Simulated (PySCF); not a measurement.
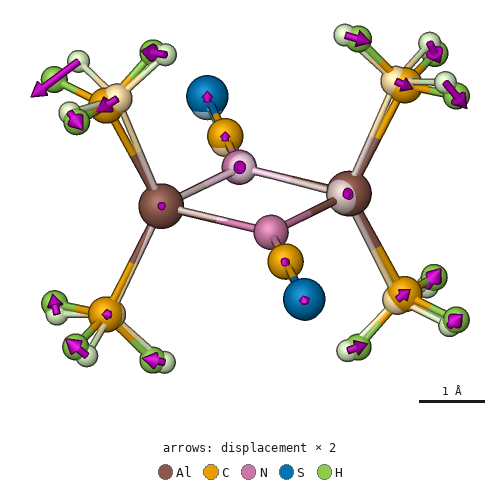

A relaxation of C6H12Al2N2S2. The starting structure is drawn faded, the final one solid; purple arrows show the displacements, 2 times their true length. The two geometries are superimposed by the best rigid fit.

Style: ball-and-stick. Shown at a tilt.

The start comes from GFN2-xTB. Its atoms were then displaced at random by about 0.03 Å.

Level of theory: PBE0-D3(BJ)/def2-SVP geometry optimisation, gas phase in PySCF. 

### What happened in the run?

The energy falls by 25.9 kcal/mol in 19 geometry steps. The atom that moves furthest after the best rigid fit is an H atom (0.48 Å). Largest moves by element: H 0.48 Å, C 0.21 Å, N 0.11 Å, Al 0.10 Å, S 0.09 Å. Near-neighbour distances that change, for instance: C–H 1.206 → 1.102 Å, Al–N 1.893 → 1.991 Å, C–N 1.296 → 1.215 Å, Al–C 2.028 → 1.950 Å. Among the angles between lasting bonds that change: Al–C–H 120.7° → 111.4°, Al–C–H 120.3° → 111.5°, H–C–H 99.9° → 107.4°. The run took 5.5 min on 2 threads of Intel(R) Xeon(R) 6975P-C, on a shared host.
